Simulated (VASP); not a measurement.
Al (slab)

```
Al
1.0
     8.10000    0.00000    0.00000
     0.00000    5.72757    0.00000
     0.00000    0.00000   18.72756
Al
20
Cartesian
  0.0000 0.0000 1.0001
  4.0500 0.0000 1.0001
  0.0000 2.8638 1.0001
  4.0500 2.8638 1.0001
  2.0250 1.4319 2.4320
  6.0750 1.4319 2.4320
  2.0250 4.2957 2.4320
  6.0750 4.2957 2.4320
  7.9031 5.6687 3.6966
  4.1297 5.6555 3.6337
  0.2400 2.9247 3.6779
  4.0540 2.7979 3.7479
  2.0440 1.3622 5.1347
  6.1979 1.4176 5.1634
  2.1176 4.3763 5.1501
  6.0755 4.0894 5.0956
  7.9487 0.0583 6.5348
  3.9870 5.7152 6.5159
  0.0288 3.0214 6.4222
  3.9823 2.9454 6.4073
```

Not relaxed (largest force 1.3 eV/Å).

Computed with Kohn-Sham DFT of a periodic cell, PBE, VASP PAW PBE potentials, recommended in VASP.

In a PAW calculation such maps are meaningful between the atoms, not at the nuclei.

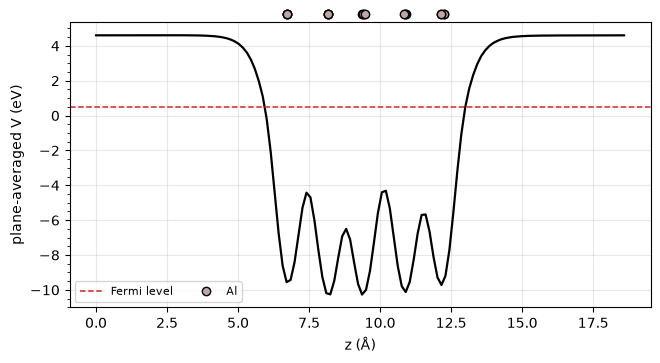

Figure 1. Plane average of the electrostatic potential energy of an electron across the slab. Circles mark the heights of the atoms.

### How far above the Fermi level of the calculation is the vacuum level?

4.1 eV.

### How thick is the slab, and how wide the vacuum?

The outermost nuclei are 5.5 Å apart, in 5 atomic planes; the vacuum between periodic images is 13.2 Å wide.

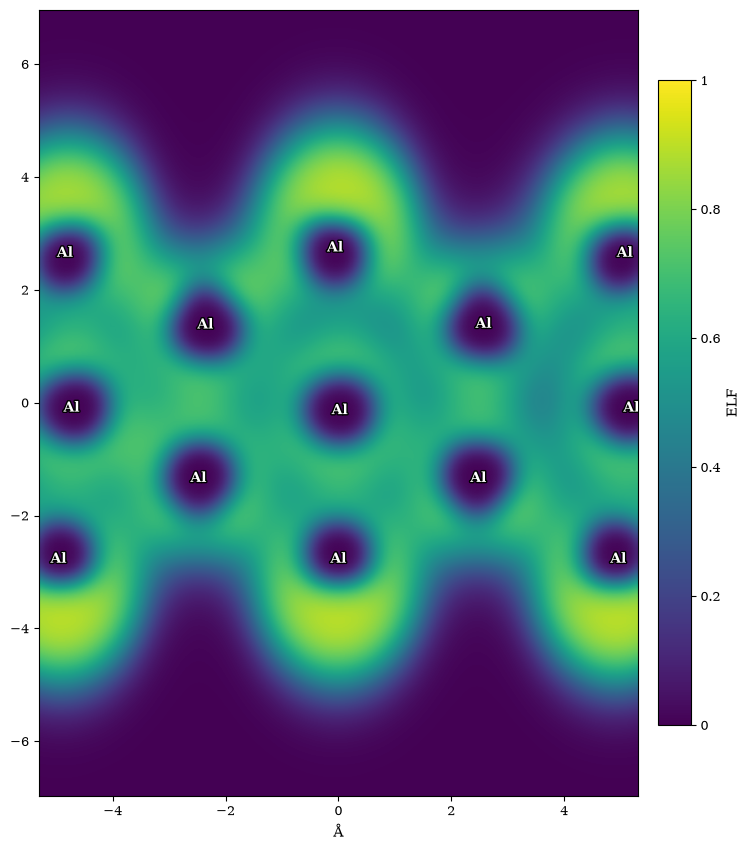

Figure 2. ELF on the (11̄0) plane of the calculation cell, a cut from vacuum to vacuum.

### What does the map show?

- Atoms in the plane: Al.
- Al–Al (2.57 Å): the ELF peaks at about 0.70 between the atoms.
- Al–Al (2.69 Å): the ELF peaks at about 0.70 between the atoms.
- Al–Al (2.74 Å): the ELF peaks at about 0.65 between the atoms.

Run time: the PBE single point behind this (20 atoms in its input) took 8.1 min of wall time on one MPI rank of AMD EPYC 7R13 (Zen 3). Command: `mpirun -np 1 vasp_std > vasp.out`. The host was shared, so the time is rough.
